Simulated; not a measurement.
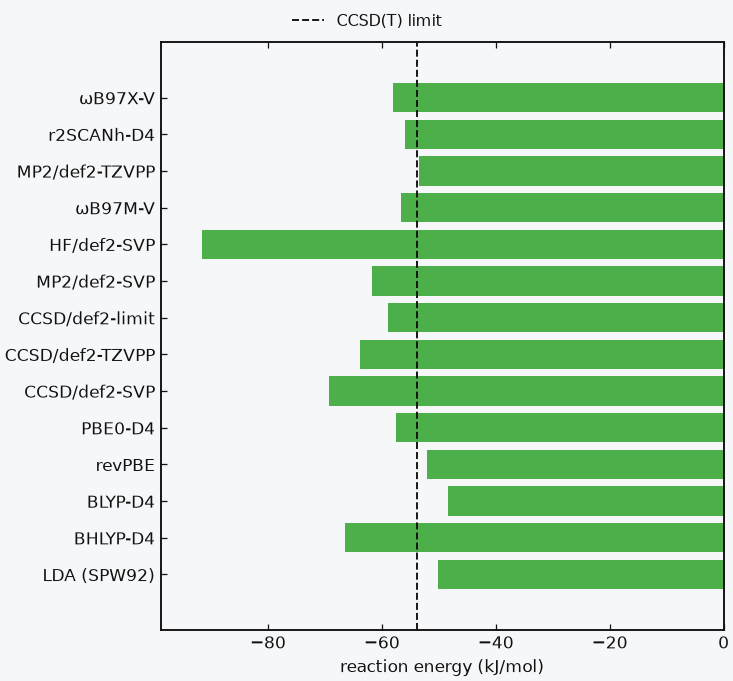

Electronic reaction energy of CH₄FNZn ([NH2][Zn][CH2]F) + H₂ ([H][H]) → ZnNH₃ ([NH2][ZnH]) + CH₃F (CF) (SMILES in brackets) at several levels (functionals in def2-TZVPP unless a basis is named), isolated molecules at PBE0-D4 triple-zeta geometries, minima by their frequencies, no zero-point or thermal terms. The line is frozen-core CCSD(T) at the basis limit (MP2 extrapolated from triple and quadruple zeta, plus CCSD(T) less MP2 in a smaller set). Choice of cores on heavy atoms: Zn/Cu 3s3p. No dispersion term is added to revPBE. The distance of MP2/def2-TZVPP, HF/def2-SVP, MP2/def2-SVP, CCSD/def2-TZVPP and CCSD/def2-SVP to the limit includes basis error. The limit lies 5.0 kJ/mol from CCSD(T)/def2-TZVPP, so the line itself is uncertain by a part of that.

> Which level comes closest to the line (CCSD(T) limit), and which misses most?

Closest MP2/def2-TZVPP (−53.4 kJ/mol), against −53.8 kJ/mol; farthest HF/def2-SVP (−91.5 kJ/mol).

> Give the values.

```
          level  kJ/mol  less CCSD(T) limit
        ωB97X-V   −58.1                −4.3
     r2SCANh-D4   −56.0                −2.2
 MP2/def2-TZVPP   −53.4                 0.4
        ωB97M-V   −56.7                −2.9
    HF/def2-SVP   −91.5               −37.7
   MP2/def2-SVP   −61.7                −7.9
CCSD/def2-limit   −58.9                −5.0
CCSD/def2-TZVPP   −63.8               −10.0
  CCSD/def2-SVP   −69.3               −15.5
        PBE0-D4   −57.6                −3.7
         revPBE   −52.1                 1.7
        BLYP-D4   −48.4                 5.5
       BHLYP-D4   −66.4               −12.6
    LDA (SPW92)   −50.1                 3.7
  CCSD(T) limit   −53.8                 0.0
```

Note: no scalar relativity up to krypton; one conformer of each flexible molecule.
